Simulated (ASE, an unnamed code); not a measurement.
# A ladder of settings on fluorite-type CaF2, an end member of the CaF2–CdF2 series (96 atoms), part 3 of 3

One fixed geometry of fluorite-type CaF2, an end member of the CaF2–CdF2 series (96 atoms) is solved on a ladder of settings. A setting counts as converged where the r.m.s. difference of forces stays under 1 % of the r.m.s. force.

unnamed code; Kohn-Sham DFT, PBE, PAW (set soft_2), plane waves.

The cell: 32 Ca and 64 F. The Brillouin zone is sampled at Γ only, in a cell whose shortest periodic width is 11 Å.

So far. Step 6 (Cutoff 500 eV): Forces differ from the reference by 0.35 meV/Å r.m.s., 0.046 % of their size, well within a tolerance of 1 %; the energy by -2.8 meV/atom. Step 7 (A run with a doubtful setting): The fault in the input: an enormous U (hamiltonian.hubbard = {"sites": [{"species": "Ca", "l": "p", "u_eff": 20.0}]}). The fix is to take out hamiltonian.hubbard.

**10. Distances and neighbours**

These statistics describe the geometry on which the runs were made.

Density 3.18 g/cm³, 13.59 Å³ an atom.

Pair distribution functions g(r), in bins of 0.2 Å:

```tsv
r (Å)	total	F-F	F-Ca	Ca-Ca
1.90	0.03	0.00	0.07	0.00
2.10	0.49	0.00	1.11	0.00
2.30	2.74	0.09	6.08	0.00
2.50	2.23	1.15	3.87	0.00
2.70	1.79	3.52	0.51	0.00
2.90	0.71	1.59	0.00	0.00
3.10	0.09	0.19	0.00	0.00
3.30	0.00	0.00	0.00	0.00
3.50	0.10	0.22	0.00	0.00
3.70	1.43	2.12	0.00	4.36
3.90	2.18	3.10	0.00	7.21
4.10	0.66	1.09	0.01	1.48
4.30	0.61	0.01	1.35	0.00
4.50	2.62	0.44	5.46	0.00
4.70	1.83	1.62	2.50	0.00
4.90	0.41	0.75	0.17	0.00
5.10	0.06	0.12	0.00	0.08
5.30	0.31	0.46	0.00	0.92
5.50	0.63	0.89	0.02	2.01
5.70	0.43	0.28	0.63	0.25
5.90	1.80	1.12	2.94	0.00
6.10	2.06	2.81	1.82	0.00
6.30	0.63	1.31	0.08	0.05
6.50	0.68	1.07	0.01	1.78
6.70	1.70	2.39	0.05	5.54
6.90	0.96	0.76	1.07	1.34
7.10	1.36	0.06	3.00	0.00
7.30	0.45	0.02	0.99	0.00
```

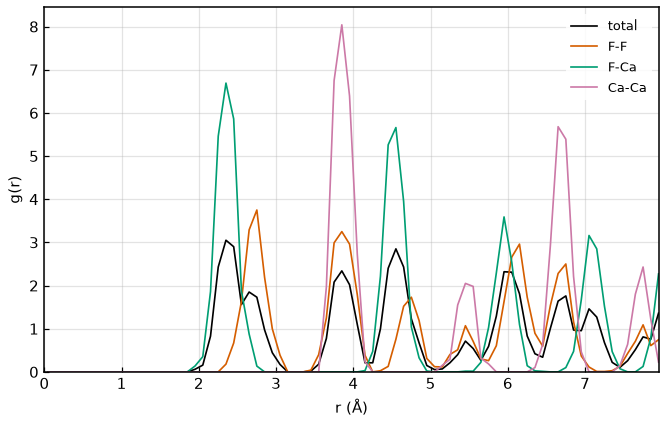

Pair distribution functions.

Bonds by pair of elements; cutoffs follow the first minimum of g(r), held within bounds set by covalent radii, and pairs that aren't listed don't count as bonded:

```tsv
pair A-B	cutoff (Å)	bonds	mean length (Å)	spread (Å)	shortest (Å)	B about A	A about B
F-Ca	3.08	256	2.37	0.13	1.94	4	8
```

How many atoms have how many bonded neighbours:

```tsv
element	mean	4	8
Ca	8	0	32
F	4	64	0
```

Bond angles, per cent of each kind in bins of 5°:

```tsv
angle (°)	F-Ca-F	Ca-F-Ca
60–65	4.1	0.0
65–70	15.6	0.0
70–75	17.4	0.0
75–80	5.2	0.0
80–85	0.4	0.0
85–90	0.0	0.0
90–95	0.0	0.0
95–100	0.4	2.1
100–105	6.6	16.4
105–110	17.1	37.2
110–115	13.8	33.6
115–120	4.5	9.6
120–125	0.4	1.0
125–130	0.0	0.0
130–135	0.0	0.0
135–140	0.0	0.0
140–145	0.0	0.0
145–150	0.0	0.0
150–155	0.0	0.0
155–160	0.0	0.0
160–165	0.0	0.0
165–170	1.9	0.0
170–175	6.4	0.0
175–180	6.0	0.0
```

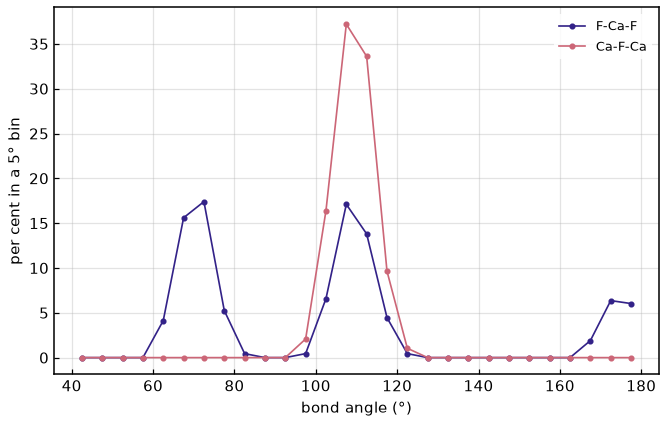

Distributions of the most common bond angles.

Bond angles (no mean is given where the spread exceeds 20°):

```tsv
angle	count	mean (°)	spread (°)
F-Ca-F	896	-	-
Ca-F-Ca	384	109	4.5
```

For some of the pairs, g(r) has its first main peak near 2.73 Å (F-F), 2.36 Å (F-Ca) and 3.87 Å (Ca-Ca). By these cutoffs all Ca atoms have 8 and all F atoms have 4 bonded neighbours.

The surroundings of F71, picked at random, nearest first, numbered as they follow in the input and with coordinates relative to it.

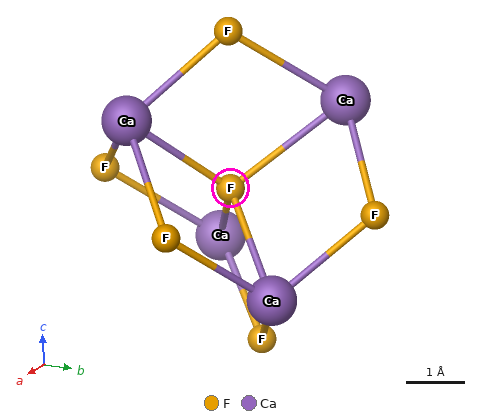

The atoms of the table, within 2.9 Å (arrows a, b, c point along x, y, z); some may hide others; the central atom is ringed.

```tsv
atom	x	y	z	distance (Å)	bonds	Löwdin charge (e)	Fx	Fy	Fz (eV/Å)
F71	0.00	0.00	0.00	0.00	4	-0.77	-0.51	0.58	-0.06
Ca16	1.31	-1.29	1.51	2.38	8	1.74	-0.69	0.45	-0.98
Ca70	-1.51	-1.08	-1.53	2.41	8	1.75	0.48	-0.74	0.69
Ca37	1.26	1.46	-1.46	2.42	8	1.74	-0.10	0.85	0.51
Ca91	-1.40	1.59	1.40	2.54	8	1.74	-0.15	-0.57	-0.60
F66	-0.11	-2.56	-0.01	2.56	4	-0.77	-0.14	-0.14	0.11
F21	2.68	0.17	-0.01	2.68	4	-0.77	-0.37	0.00	0.26
F90	-0.11	2.81	-0.14	2.82	4	-0.77	0.30	-0.21	1.09
F51	-0.17	0.42	-2.80	2.84	4	-0.77	0.21	-1.30	0.15
F63	-0.10	0.02	2.90	2.90	4	-0.76	0.03	0.87	-0.93
```

The column of bonds counts only the pairs F-Ca within 3.08 Å; other neighbours, such as metal atoms beside each other in a compound, aren't counted, and periodic images can show an atom twice.

**11. Results**

```
free energy per atom                             : -1146.5219 eV/atom
density                                          : 3.181 g/cm³
pressure                                         : 4.79 GPa
r.m.s. force component                           : 0.7614 eV/Å
gap (highest filled to lowest empty level) : 6.343 eV
wall time of the 6 DFT runs                      : 3.7 min
```

What this shows: Tightening the reference moves its forces by 0.046 % with a cutoff of 500 eV and 0.0013 % with the preset high at the same cutoff, within the tolerance. No finished run tests a denser k-mesh on its own, so convergence there is open. Of the other numerical variants, support functions medium (0.074 %) stays within 1 % of the reference. The change to functional revPBE moves the forces by 19 meV/Å r.m.s. (2.5 %). At 96 atoms the run with support functions medium takes roughly 7.7 times the time of plane waves (whose run also made extra analyses, so the like-for-like ratio is larger), in 13 SCF cycles against 8. In energy the support functions at preset levels lie below plane waves at 420 eV. Their grid holds more waves than that cutoff, so part of the difference is likely the reference's own basis error.

The highest filled and lowest empty levels differ by 6.34 eV at Γ alone; the mesh holds the band edges only if they fold onto it, so the gap at this level can be narrower or closed, while semilocal functionals tend to narrow gaps against experiment. Counting bonds as in the table, all Ca atoms have 8 and all F atoms have 4 bonded neighbours.

What to keep in mind: The geometry was built by rule, was displaced at random and isn't relaxed at this level: its force components are 0.76 eV/Å r.m.s. The pressure of 4.8 GPa belongs to a cell and atoms that aren't relaxed at this level.

Measured cost of this study's runs, whether or not they are used above (CaF2, 96 atoms), on shared hosts:

| program | run | level | k-mesh | cutoff | hardware | runs | wall time |
| --- | --- | --- | --- | --- | --- | --- | --- |
| ASE | building the cell | – | – | – | 1 thread of Intel Xeon at 2.80GHz (Skylake/Cascade Lake) | 1 | 1.7 s |
| unnamed code | SCF and DOS | PBE | 1×1×1 | 420 eV | 8 threads of Arm Neoverse V1 | 2 | 17 to 20 s each |
| unnamed code | SCF and DOS | revPBE | 1×1×1 | 420 eV | 8 threads of Arm Neoverse V1 | 1 | 17 s |
| unnamed code | SCF and DOS | PBE, medium-accuracy support functions | 1×1×1 | 631 eV | 8 threads of Arm Neoverse V1 | 1 | 2.2 min |
| unnamed code | SCF and DOS | PBE | 1×1×1 | 500 eV | 8 threads of Arm Neoverse V1 | 1 | 19 s |
| unnamed code | SCF (altered settings) | PBE+U | 1×1×1 | 420 eV | 8 threads of Arm Neoverse V1 | 1 | 17 s |

[Logs are printed without paths, hosts, clocks, repeated set-up lines and the standing remarks that a program may print on its own settings, such as how far it seeks lower states.]

[Hosts, paths, dates, database ids (printed as entryN), source tags and the programs' standing remarks are cut or masked in the printed files.]
